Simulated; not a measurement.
# Molecular dynamics, with input and output: InH3SCl2O (part 1 of 3)

- system: InH3SCl2O
- method: RKS B3LYP-D4/def2-SVP

It belongs to a series of runs on one base structure; here: dynamics from the highest image of the converged band. Figures and captions count atoms from 1; the log counts them from 0 in places.

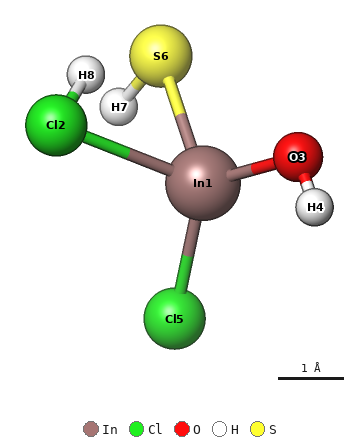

The structure as given in the input (ball-and-stick view, seen at a tilt; atoms are numbered from 1 in the order of the input). Sticks mark near contacts. Bond lengths as drawn: Cl–H 1.51 Å, Cl–In 2.36 to 2.67 Å, H–O 0.97 Å, H–S 1.36 Å, In–O 2.00 Å and In–S 2.54 Å.

Input file
```yaml
crystal:
  periodic: [false, false, false]
  atoms:
    - { symbol: In, position_ang: [-0.034493, 0.435028, -0.137145] }
    - { symbol: Cl, position_ang: [-0.173915, 0.045849, 2.49577] }
    - { symbol: O, position_ang: [1.800485, -0.052227, -0.751268] }
    - { symbol: H, position_ang: [1.818767, -0.927414, -1.16579] }
    - { symbol: Cl, position_ang: [-2.050772, -0.347363, -1.077354] }
    - { symbol: S, position_ang: [-0.18329, 2.767116, 0.867446] }
    - { symbol: H, position_ang: [-1.533316, 2.799244, 0.749595] }
    - { symbol: H, position_ang: [-0.209666, 1.508666, 2.103947] }
basis:
  gaussian: { orbitals: def2-SVP }
hamiltonian:
  xc: b3lyp
  dispersion: d4
md:
  timestep: 0.5
  n_steps: 200
  ensemble: nve
  temperature: 300.0
  initial_velocities: maxwell_boltzmann
  seed: 7998
```

Hardware: 4 threads of Intel Xeon (Sapphire Rapids), 64 GiB of memory available, shared host.

Launch command:
```bash
dft run input.yaml --threads 4 --pin off --max-ram 5120MiB --backend cpu --events-out ev --progress --plain --runs-dir out
```

Log
```
Engine: dft, x86_64-unknown-linux-gnu
Functional definition: B3LYP
  parameter a0 = 0.2
  parameter ax = 0.72
  parameter ac = 0.81
  exchange = (1 - a0 - ax)*slater_x + ax*b88_x + a0*exact_x
  correlation = (1 - ac)*vwn_rpa_c + ac*lyp_c
1181 factors; integrals over basis functions are off by at most 2.3e-4 eV
mean field evaluation 1: about -43136.5878 eV, gradient 5.8e1 eV
mean field evaluation 2: about -43074.0953 eV, gradient 1.6e2 eV
mean field evaluation 4: about -43142.9544 eV, gradient 1.2e1 eV
mean field evaluation 8: about -43143.3227 eV, gradient 1.2e-1 eV
mean field evaluation 16: about -43143.3227 eV, gradient 1.9e-5 eV
mean field -43143.32269955 eV, -1585.4878656140 hartree, gradient 1.9e-5 eV, S^2 0.000000; 0 other end points of the search recorded, 0 dependent functions left out
the calculation of the forces begins
reference -43143.32297939 eV, -1585.4878758979 hartree; 41, 41 occupied and 68, 68 virtual orbitals, 1181 factors
md step     0: t =     0.00 fs  T =   300.0 K  F+E_penalty+E_count = -43143.72393494 eV  E_kin = 0.232668 eV  conserved = -43143.49126694 eV  (27 SCF iters)
these checks for a lower state are left out or cut short: starts, cluster_reference, orbital_swaps, neighbouring_geometries, increment
1181 factors; integrals over basis functions are off by at most 2.3e-4 eV
mean field -43143.32208298 eV, -1585.4878429556 hartree, gradient 6.5e-6 eV, S^2 0.000000; 0 other end points of the search recorded, 0 dependent functions left out
the calculation of the forces begins
reference -43143.32236270 eV, -1585.4878532349 hartree; 41, 41 occupied and 68, 68 virtual orbitals, 1181 factors
md step     1: t =     0.50 fs  T =   299.1 K  F+E_penalty+E_count = -43143.72322716 eV  E_kin = 0.231962 eV  conserved = -43143.49126546 eV  (29 SCF iters, 3 dispersion substeps)
[... from here on the SCF iterations and repeated set-up lines of each step are left out, up to the last step ...]
md step     2: t =     1.00 fs  T =   296.5 K  F+E_penalty+E_count = -43143.72121484 eV  E_kin = 0.229957 eV  conserved = -43143.49125760 eV  (29 SCF iters, 3 dispersion substeps)
md step     3: t =     1.50 fs  T =   292.4 K  F+E_penalty+E_count = -43143.71803232 eV  E_kin = 0.226787 eV  conserved = -43143.49124484 eV  (29 SCF iters, 3 dispersion substeps)
md step     4: t =     2.00 fs  T =   287.1 K  F+E_penalty+E_count = -43143.71389247 eV  E_kin = 0.222663 eV  conserved = -43143.49122948 eV  (29 SCF iters, 3 dispersion substeps)
md step     5: t =     2.50 fs  T =   280.9 K  F+E_penalty+E_count = -43143.70904971 eV  E_kin = 0.217835 eV  conserved = -43143.49121423 eV  (29 SCF iters, 3 dispersion substeps)
md step     6: t =     3.00 fs  T =   274.1 K  F+E_penalty+E_count = -43143.70375765 eV  E_kin = 0.212556 eV  conserved = -43143.49120117 eV  (29 SCF iters, 3 dispersion substeps)
md step     7: t =     3.50 fs  T =   267.0 K  F+E_penalty+E_count = -43143.69823368 eV  E_kin = 0.207042 eV  conserved = -43143.49119183 eV  (29 SCF iters, 3 dispersion substeps)
md step     8: t =     4.00 fs  T =   259.7 K  F+E_penalty+E_count = -43143.69263646 eV  E_kin = 0.201450 eV  conserved = -43143.49118684 eV  (29 SCF iters, 3 dispersion substeps)
md step     9: t =     4.50 fs  T =   252.6 K  F+E_penalty+E_count = -43143.68705824 eV  E_kin = 0.195873 eV  conserved = -43143.49118497 eV  (29 SCF iters, 3 dispersion substeps)
md step    10: t =     5.00 fs  T =   245.4 K  F+E_penalty+E_count = -43143.68153491 eV  E_kin = 0.190349 eV  conserved = -43143.49118574 eV  (29 SCF iters, 3 dispersion substeps)
md step    11: t =     5.50 fs  T =   238.4 K  F+E_penalty+E_count = -43143.67606146 eV  E_kin = 0.184874 eV  conserved = -43143.49118752 eV  (29 SCF iters, 3 dispersion substeps)
md step    12: t =     6.00 fs  T =   231.4 K  F+E_penalty+E_count = -43143.67061604 eV  E_kin = 0.179427 eV  conserved = -43143.49118879 eV  (29 SCF iters, 3 dispersion substeps)
md step    13: t =     6.50 fs  T =   224.3 K  F+E_penalty+E_count = -43143.66518422 eV  E_kin = 0.173996 eV  conserved = -43143.49118775 eV  (29 SCF iters, 3 dispersion substeps)
md step    14: t =     7.00 fs  T =   217.4 K  F+E_penalty+E_count = -43143.65978438 eV  E_kin = 0.168601 eV  conserved = -43143.49118333 eV  (29 SCF iters, 3 dispersion substeps)
md step    15: t =     7.50 fs  T =   210.6 K  F+E_penalty+E_count = -43143.65448816 eV  E_kin = 0.163314 eV  conserved = -43143.49117454 eV  (29 SCF iters, 3 dispersion substeps)
md step    16: t =     8.00 fs  T =   204.1 K  F+E_penalty+E_count = -43143.64943454 eV  E_kin = 0.158273 eV  conserved = -43143.49116133 eV  (29 SCF iters, 3 dispersion substeps)
md step    17: t =     8.50 fs  T =   198.2 K  F+E_penalty+E_count = -43143.64482920 eV  E_kin = 0.153684 eV  conserved = -43143.49114488 eV  (29 SCF iters, 3 dispersion substeps)
md step    18: t =     9.00 fs  T =   193.1 K  F+E_penalty+E_count = -43143.64092450 eV  E_kin = 0.149796 eV  conserved = -43143.49112827 eV  (28 SCF iters, 3 dispersion substeps)
md step    19: t =     9.50 fs  T =   189.4 K  F+E_penalty+E_count = -43143.63797671 eV  E_kin = 0.146862 eV  conserved = -43143.49111482 eV  (24 SCF iters, 3 dispersion substeps)
md step    20: t =    10.00 fs  T =   187.1 K  F+E_penalty+E_count = -43143.63619161 eV  E_kin = 0.145083 eV  conserved = -43143.49110817 eV  (23 SCF iters, 3 dispersion substeps)
md step    21: t =    10.50 fs  T =   186.4 K  F+E_penalty+E_count = -43143.63566915 eV  E_kin = 0.144558 eV  conserved = -43143.49111097 eV  (24 SCF iters, 3 dispersion substeps)
md step    22: t =    11.00 fs  T =   187.3 K  F+E_penalty+E_count = -43143.63636560 eV  E_kin = 0.145242 eV  conserved = -43143.49112312 eV  (24 SCF iters, 3 dispersion substeps)
md step    23: t =    11.50 fs  T =   189.5 K  F+E_penalty+E_count = -43143.63808971 eV  E_kin = 0.146947 eV  conserved = -43143.49114269 eV  (24 SCF iters, 3 dispersion substeps)
md step    24: t =    12.00 fs  T =   192.6 K  F+E_penalty+E_count = -43143.64053382 eV  E_kin = 0.149368 eV  conserved = -43143.49116594 eV  (24 SCF iters, 3 dispersion substeps)
md step    25: t =    12.50 fs  T =   196.2 K  F+E_penalty+E_count = -43143.64333473 eV  E_kin = 0.152147 eV  conserved = -43143.49118784 eV  (24 SCF iters, 3 dispersion substeps)
md step    26: t =    13.00 fs  T =   199.8 K  F+E_penalty+E_count = -43143.64614919 eV  E_kin = 0.154945 eV  conserved = -43143.49120427 eV  (24 SCF iters, 3 dispersion substeps)
md step    27: t =    13.50 fs  T =   203.1 K  F+E_penalty+E_count = -43143.64872121 eV  E_kin = 0.157509 eV  conserved = -43143.49121253 eV  (24 SCF iters, 3 dispersion substeps)
md step    28: t =    14.00 fs  T =   205.9 K  F+E_penalty+E_count = -43143.65092543 eV  E_kin = 0.159714 eV  conserved = -43143.49121162 eV  (24 SCF iters, 3 dispersion substeps)
md step    29: t =    14.50 fs  T =   208.3 K  F+E_penalty+E_count = -43143.65277829 eV  E_kin = 0.161575 eV  conserved = -43143.49120324 eV  (24 SCF iters, 3 dispersion substeps)
md step    30: t =    15.00 fs  T =   210.5 K  F+E_penalty+E_count = -43143.65441428 eV  E_kin = 0.163224 eV  conserved = -43143.49119040 eV  (24 SCF iters, 3 dispersion substeps)
md step    31: t =    15.50 fs  T =   212.6 K  F+E_penalty+E_count = -43143.65603982 eV  E_kin = 0.164863 eV  conserved = -43143.49117648 eV  (24 SCF iters, 3 dispersion substeps)
md step    32: t =    16.00 fs  T =   215.0 K  F+E_penalty+E_count = -43143.65787869 eV  E_kin = 0.166714 eV  conserved = -43143.49116457 eV  (24 SCF iters, 3 dispersion substeps)
md step    33: t =    16.50 fs  T =   217.9 K  F+E_penalty+E_count = -43143.66012314 eV  E_kin = 0.168966 eV  conserved = -43143.49115680 eV  (24 SCF iters, 3 dispersion substeps)
md step    34: t =    17.00 fs  T =   221.4 K  F+E_penalty+E_count = -43143.66290066 eV  E_kin = 0.171747 eV  conserved = -43143.49115398 eV  (24 SCF iters, 3 dispersion substeps)
md step    35: t =    17.50 fs  T =   225.8 K  F+E_penalty+E_count = -43143.66625986 eV  E_kin = 0.175104 eV  conserved = -43143.49115586 eV  (24 SCF iters, 3 dispersion substeps)
md step    36: t =    18.00 fs  T =   230.8 K  F+E_penalty+E_count = -43143.67017260 eV  E_kin = 0.179011 eV  conserved = -43143.49116179 eV  (24 SCF iters, 3 dispersion substeps)
md step    37: t =    18.50 fs  T =   236.4 K  F+E_penalty+E_count = -43143.67454575 eV  E_kin = 0.183375 eV  conserved = -43143.49117060 eV  (24 SCF iters, 3 dispersion substeps)
md step    38: t =    19.00 fs  T =   242.5 K  F+E_penalty+E_count = -43143.67923862 eV  E_kin = 0.188057 eV  conserved = -43143.49118113 eV  (24 SCF iters, 3 dispersion substeps)
md step    39: t =    19.50 fs  T =   248.7 K  F+E_penalty+E_count = -43143.68408143 eV  E_kin = 0.192889 eV  conserved = -43143.49119222 eV  (24 SCF iters, 3 dispersion substeps)
md step    40: t =    20.00 fs  T =   254.9 K  F+E_penalty+E_count = -43143.68889372 eV  E_kin = 0.197691 eV  conserved = -43143.49120278 eV  (24 SCF iters, 3 dispersion substeps)
md step    41: t =    20.50 fs  T =   260.8 K  F+E_penalty+E_count = -43143.69350178 eV  E_kin = 0.202290 eV  conserved = -43143.49121183 eV  (29 SCF iters, 3 dispersion substeps)
md step    42: t =    21.00 fs  T =   266.3 K  F+E_penalty+E_count = -43143.69775435 eV  E_kin = 0.206536 eV  conserved = -43143.49121875 eV  (27 SCF iters, 3 dispersion substeps)
md step    43: t =    21.50 fs  T =   271.2 K  F+E_penalty+E_count = -43143.70153404 eV  E_kin = 0.210311 eV  conserved = -43143.49122290 eV  (29 SCF iters, 3 dispersion substeps)
md step    44: t =    22.00 fs  T =   275.3 K  F+E_penalty+E_count = -43143.70476511 eV  E_kin = 0.213541 eV  conserved = -43143.49122445 eV  (29 SCF iters, 3 dispersion substeps)
md step    45: t =    22.50 fs  T =   278.8 K  F+E_penalty+E_count = -43143.70741358 eV  E_kin = 0.216190 eV  conserved = -43143.49122331 eV  (29 SCF iters, 3 dispersion substeps)
md step    46: t =    23.00 fs  T =   281.4 K  F+E_penalty+E_count = -43143.70948493 eV  E_kin = 0.218265 eV  conserved = -43143.49122015 eV  (29 SCF iters, 3 dispersion substeps)
md step    47: t =    23.50 fs  T =   283.4 K  F+E_penalty+E_count = -43143.71101666 eV  E_kin = 0.219801 eV  conserved = -43143.49121533 eV  (29 SCF iters, 3 dispersion substeps)
md step    48: t =    24.00 fs  T =   284.8 K  F+E_penalty+E_count = -43143.71207132 eV  E_kin = 0.220862 eV  conserved = -43143.49120943 eV  (29 SCF iters, 3 dispersion substeps)
md step    49: t =    24.50 fs  T =   285.6 K  F+E_penalty+E_count = -43143.71272851 eV  E_kin = 0.221525 eV  conserved = -43143.49120312 eV  (29 SCF iters, 3 dispersion substeps)
md step    50: t =    25.00 fs  T =   286.1 K  F+E_penalty+E_count = -43143.71307608 eV  E_kin = 0.221879 eV  conserved = -43143.49119682 eV  (29 SCF iters, 3 dispersion substeps)
md step    51: t =    25.50 fs  T =   286.3 K  F+E_penalty+E_count = -43143.71320087 eV  E_kin = 0.222010 eV  conserved = -43143.49119135 eV  (29 SCF iters, 3 dispersion substeps)
md step    52: t =    26.00 fs  T =   286.2 K  F+E_penalty+E_count = -43143.71317713 eV  E_kin = 0.221989 eV  conserved = -43143.49118776 eV  (29 SCF iters, 3 dispersion substeps)
md step    53: t =    26.50 fs  T =   286.1 K  F+E_penalty+E_count = -43143.71305483 eV  E_kin = 0.221868 eV  conserved = -43143.49118650 eV  (24 SCF iters, 3 dispersion substeps)
md step    54: t =    27.00 fs  T =   285.8 K  F+E_penalty+E_count = -43143.71285226 eV  E_kin = 0.221665 eV  conserved = -43143.49118766 eV  (24 SCF iters, 3 dispersion substeps)
md step    55: t =    27.50 fs  T =   285.4 K  F+E_penalty+E_count = -43143.71255438 eV  E_kin = 0.221364 eV  conserved = -43143.49119081 eV  (24 SCF iters, 3 dispersion substeps)
md step    56: t =    28.00 fs  T =   284.9 K  F+E_penalty+E_count = -43143.71211868 eV  E_kin = 0.220924 eV  conserved = -43143.49119492 eV  (24 SCF iters, 3 dispersion substeps)
md step    57: t =    28.50 fs  T =   284.0 K  F+E_penalty+E_count = -43143.71148785 eV  E_kin = 0.220289 eV  conserved = -43143.49119914 eV  (24 SCF iters, 3 dispersion substeps)
md step    58: t =    29.00 fs  T =   282.9 K  F+E_penalty+E_count = -43143.71060439 eV  E_kin = 0.219402 eV  conserved = -43143.49120210 eV  (24 SCF iters, 3 dispersion substeps)
md step    59: t =    29.50 fs  T =   281.4 K  F+E_penalty+E_count = -43143.70942762 eV  E_kin = 0.218224 eV  conserved = -43143.49120322 eV  (24 SCF iters, 3 dispersion substeps)
md step    60: t =    30.00 fs  T =   279.5 K  F+E_penalty+E_count = -43143.70794653 eV  E_kin = 0.216745 eV  conserved = -43143.49120169 eV  (24 SCF iters, 3 dispersion substeps)
md step    61: t =    30.50 fs  T =   277.2 K  F+E_penalty+E_count = -43143.70619102 eV  E_kin = 0.214994 eV  conserved = -43143.49119731 eV  (24 SCF iters, 3 dispersion substeps)
md step    62: t =    31.00 fs  T =   274.7 K  F+E_penalty+E_count = -43143.70423656 eV  E_kin = 0.213047 eV  conserved = -43143.49118989 eV  (24 SCF iters, 3 dispersion substeps)
md step    63: t =    31.50 fs  T =   272.1 K  F+E_penalty+E_count = -43143.70220345 eV  E_kin = 0.211023 eV  conserved = -43143.49118029 eV  (27 SCF iters, 3 dispersion substeps)
md step    64: t =    32.00 fs  T =   269.6 K  F+E_penalty+E_count = -43143.70024578 eV  E_kin = 0.209076 eV  conserved = -43143.49116968 eV  (24 SCF iters, 3 dispersion substeps)
md step    65: t =    32.50 fs  T =   267.4 K  F+E_penalty+E_count = -43143.69853234 eV  E_kin = 0.207373 eV  conserved = -43143.49115973 eV  (23 SCF iters, 3 dispersion substeps)
md step    66: t =    33.00 fs  T =   265.7 K  F+E_penalty+E_count = -43143.69722020 eV  E_kin = 0.206068 eV  conserved = -43143.49115228 eV  (23 SCF iters, 3 dispersion substeps)
md step    67: t =    33.50 fs  T =   264.7 K  F+E_penalty+E_count = -43143.69642561 eV  E_kin = 0.205277 eV  conserved = -43143.49114901 eV  (23 SCF iters, 3 dispersion substeps)
md step    68: t =    34.00 fs  T =   264.4 K  F+E_penalty+E_count = -43143.69619771 eV  E_kin = 0.205047 eV  conserved = -43143.49115115 eV  (23 SCF iters, 3 dispersion substeps)
md step    69: t =    34.50 fs  T =   264.8 K  F+E_penalty+E_count = -43143.69650053 eV  E_kin = 0.205341 eV  conserved = -43143.49115908 eV  (23 SCF iters, 3 dispersion substeps)
md step    70: t =    35.00 fs  T =   265.7 K  F+E_penalty+E_count = -43143.69720901 eV  E_kin = 0.206037 eV  conserved = -43143.49117224 eV  (23 SCF iters, 3 dispersion substeps)
md step    71: t =    35.50 fs  T =   266.8 K  F+E_penalty+E_count = -43143.69812179 eV  E_kin = 0.206934 eV  conserved = -43143.49118810 eV  (23 SCF iters, 3 dispersion substeps)
md step    72: t =    36.00 fs  T =   267.9 K  F+E_penalty+E_count = -43143.69899650 eV  E_kin = 0.207793 eV  conserved = -43143.49120350 eV  (23 SCF iters, 3 dispersion substeps)
md step    73: t =    36.50 fs  T =   268.7 K  F+E_penalty+E_count = -43143.69960137 eV  E_kin = 0.208387 eV  conserved = -43143.49121450 eV  (23 SCF iters, 3 dispersion substeps)
md step    74: t =    37.00 fs  T =   268.9 K  F+E_penalty+E_count = -43143.69977692 eV  E_kin = 0.208560 eV  conserved = -43143.49121735 eV  (23 SCF iters, 3 dispersion substeps)
md step    75: t =    37.50 fs  T =   268.6 K  F+E_penalty+E_count = -43143.69949175 eV  E_kin = 0.208282 eV  conserved = -43143.49121015 eV  (23 SCF iters, 3 dispersion substeps)
md step    76: t =    38.00 fs  T =   267.8 K  F+E_penalty+E_count = -43143.69887115 eV  E_kin = 0.207678 eV  conserved = -43143.49119342 eV  (23 SCF iters, 3 dispersion substeps)
md step    77: t =    38.50 fs  T =   266.9 K  F+E_penalty+E_count = -43143.69818481 eV  E_kin = 0.207014 eV  conserved = -43143.49117106 eV  (23 SCF iters, 3 dispersion substeps)
md step    78: t =    39.00 fs  T =   266.4 K  F+E_penalty+E_count = -43143.69778731 eV  E_kin = 0.206638 eV  conserved = -43143.49114885 eV  (23 SCF iters, 3 dispersion substeps)
md step    79: t =    39.50 fs  T =   266.8 K  F+E_penalty+E_count = -43143.69802693 eV  E_kin = 0.206894 eV  conserved = -43143.49113314 eV  (23 SCF iters, 3 dispersion substeps)
md step    80: t =    40.00 fs  T =   268.2 K  F+E_penalty+E_count = -43143.69914890 eV  E_kin = 0.208020 eV  conserved = -43143.49112848 eV  (23 SCF iters, 3 dispersion substeps)
md step    81: t =    40.50 fs  T =   270.9 K  F+E_penalty+E_count = -43143.70122561 eV  E_kin = 0.210089 eV  conserved = -43143.49113616 eV  (23 SCF iters, 3 dispersion substeps)
md step    82: t =    41.00 fs  T =   274.6 K  F+E_penalty+E_count = -43143.70413619 eV  E_kin = 0.212982 eV  conserved = -43143.49115401 eV  (23 SCF iters, 3 dispersion substeps)
md step    83: t =    41.50 fs  T =   279.1 K  F+E_penalty+E_count = -43143.70759970 eV  E_kin = 0.216422 eV  conserved = -43143.49117731 eV  (23 SCF iters, 3 dispersion substeps)
md step    84: t =    42.00 fs  T =   283.7 K  F+E_penalty+E_count = -43143.71124815 eV  E_kin = 0.220048 eV  conserved = -43143.49120037 eV  (24 SCF iters, 3 dispersion substeps)
md step    85: t =    42.50 fs  T =   288.2 K  F+E_penalty+E_count = -43143.71471517 eV  E_kin = 0.223497 eV  conserved = -43143.49121817 eV  (24 SCF iters, 3 dispersion substeps)
md step    86: t =    43.00 fs  T =   292.0 K  F+E_penalty+E_count = -43143.71771585 eV  E_kin = 0.226489 eV  conserved = -43143.49122727 eV  (24 SCF iters, 3 dispersion substeps)
md step    87: t =    43.50 fs  T =   295.1 K  F+E_penalty+E_count = -43143.72010148 eV  E_kin = 0.228875 eV  conserved = -43143.49122660 eV  (27 SCF iters, 3 dispersion substeps)
md step    88: t =    44.00 fs  T =   297.4 K  F+E_penalty+E_count = -43143.72188034 eV  E_kin = 0.230664 eV  conserved = -43143.49121665 eV  (24 SCF iters, 3 dispersion substeps)
md step    89: t =    44.50 fs  T =   299.1 K  F+E_penalty+E_count = -43143.72320843 eV  E_kin = 0.232008 eV  conserved = -43143.49120007 eV  (24 SCF iters, 3 dispersion substeps)
md step    90: t =    45.00 fs  T =   300.6 K  F+E_penalty+E_count = -43143.72435179 eV  E_kin = 0.233172 eV  conserved = -43143.49118009 eV  (24 SCF iters, 3 dispersion substeps)
md step    91: t =    45.50 fs  T =   302.3 K  F+E_penalty+E_count = -43143.72563275 eV  E_kin = 0.234472 eV  conserved = -43143.49116034 eV  (24 SCF iters, 3 dispersion substeps)
md step    92: t =    46.00 fs  T =   304.6 K  F+E_penalty+E_count = -43143.72736737 eV  E_kin = 0.236222 eV  conserved = -43143.49114490 eV  (23 SCF iters, 3 dispersion substeps)
md step    93: t =    46.50 fs  T =   307.7 K  F+E_penalty+E_count = -43143.72980213 eV  E_kin = 0.238665 eV  conserved = -43143.49113695 eV  (23 SCF iters, 3 dispersion substeps)
md step    94: t =    47.00 fs  T =   311.9 K  F+E_penalty+E_count = -43143.73306185 eV  E_kin = 0.241923 eV  conserved = -43143.49113859 eV  (23 SCF iters, 3 dispersion substeps)
md step    95: t =    47.50 fs  T =   317.1 K  F+E_penalty+E_count = -43143.73711693 eV  E_kin = 0.245967 eV  conserved = -43143.49115033 eV  (23 SCF iters, 3 dispersion substeps)
md step    96: t =    48.00 fs  T =   323.1 K  F+E_penalty+E_count = -43143.74177760 eV  E_kin = 0.250607 eV  conserved = -43143.49117025 eV  (23 SCF iters, 3 dispersion substeps)
md step    97: t =    48.50 fs  T =   329.5 K  F+E_penalty+E_count = -43143.74672142 eV  E_kin = 0.255527 eV  conserved = -43143.49119467 eV  (23 SCF iters, 3 dispersion substeps)
md step    98: t =    49.00 fs  T =   335.7 K  F+E_penalty+E_count = -43143.75155108 eV  E_kin = 0.260332 eV  conserved = -43143.49121918 eV  (29 SCF iters, 3 dispersion substeps)
md step    99: t =    49.50 fs  T =   341.2 K  F+E_penalty+E_count = -43143.75587166 eV  E_kin = 0.264634 eV  conserved = -43143.49123783 eV  (29 SCF iters, 3 dispersion substeps)
md step   100: t =    50.00 fs  T =   345.7 K  F+E_penalty+E_count = -43143.75937727 eV  E_kin = 0.268131 eV  conserved = -43143.49124623 eV  (28 SCF iters, 3 dispersion substeps)
md step   101: t =    50.50 fs  T =   349.0 K  F+E_penalty+E_count = -43143.76192129 eV  E_kin = 0.270679 eV  conserved = -43143.49124187 eV  (29 SCF iters, 3 dispersion substeps)
```

Cost: the B3LYP-D4/def2-SVP dynamics run behind this (8 atoms in its input) needed 5 min of wall time on 4 threads of Intel Xeon Platinum 8488C (Sapphire Rapids). The machine was shared, and the program was a development build.
